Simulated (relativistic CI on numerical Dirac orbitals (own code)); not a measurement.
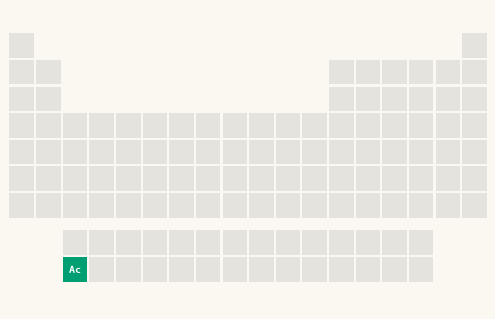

**Figure 1.** The place of actinium in the periodic table.

## Relativistic CI calculation, with input and output: Ac

Ac. Level asked for: Dirac-Coulomb-Breit CI, KLI orbitals optimised for each configuration, model QED (radiative potential, 1s self-energy scaled to tabulated hydrogen-like ionisation energies), numerical settings as typed (relativistic CI on numerical Dirac orbitals, in-house).

The input:
```
atom Ac  Z=89  charge=0  electrons=89
nucleus A=227  rms_radius_fm=5.6697
hamiltonian dirac-coulomb  breit=on  qed=on  c_scale=1
orbitals kli  potential=per-configuration
slater_scale 1
correlation none
mixing on
grid step=0.0125 r_max=323.6
scf mixing=0.4 start=green max_iterations=65 tolerance=2e-08 node_fill=0.05
configurations
  [Rn] 7s3
  [Rn] 7s2 7p
end
```

Hardware: 1 CPU thread, shared host.

The run was one of a batch that the task file lists, launched with:
```bash
python <driver script> task.json out
```

The program writes its results to a structured record and prints no log; tables and figures of this report are taken from that record.

What the run reported:

```
quantity                   value
 outcome  refused by the program
```

What went wrong:

This input holds a deliberate fault: configuration. The program refused the input; the driver noted: configuration [Rn] 7s3: a shell holds more than 4l+2 electrons.
